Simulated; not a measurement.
```yaml
crystal:
  periodic: [false, false, false]
  atoms:
    - {symbol: Al, position_ang: [-1.299600, 0.653500, -0.909900]}
    - {symbol: Al, position_ang: [0.555000, 0.334100, 0.784000]}
    - {symbol: S, position_ang: [1.086200, -1.803600, 1.040700]}
    - {symbol: H, position_ang: [-1.724400, -0.721500, -1.605800]}
    - {symbol: H, position_ang: [-2.169100, 1.903700, -1.377600]}
    - {symbol: H, position_ang: [1.351100, 1.263100, 1.677600]}
    - {symbol: H, position_ang: [2.247800, -1.614300, 0.401200]}
basis:
  gaussian: {orbitals: def2-TZVPP}
hamiltonian: {xc: {name: wB97M-V}}
output: {forces: true}
```

Geometry: atoms displaced at random (about 0.015 Å) from a stationary point of GFN2-xTB.

Work out the structure from the coordinates.

The molecule is Al2H4S. As SMILES it reads `[AlH2][AlH][SH]`. Coordination: 2 Al trigonal planar; 1 S bent.

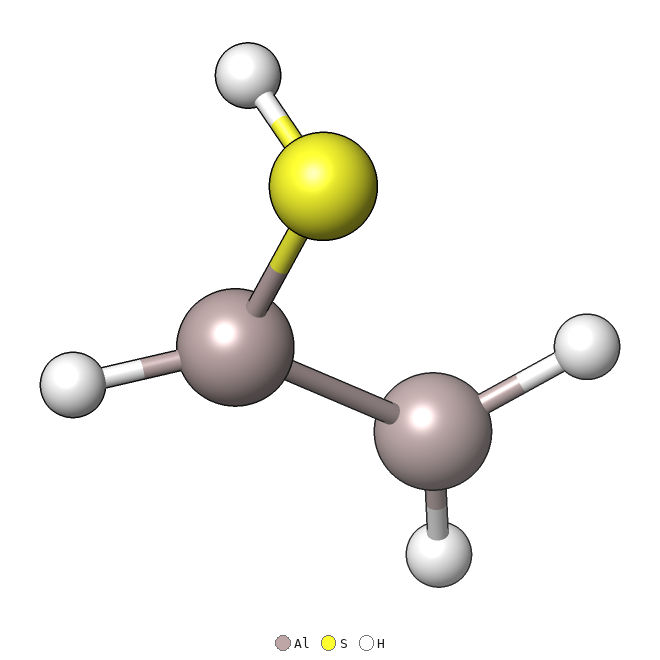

The picture comes from a calculation with the program.

Time and hardware: the wB97M-V/def2-TZVPP run behind this (7 atoms in its input) took 4.4 s of wall time on 4 threads (processor not recorded). The program was a development build.
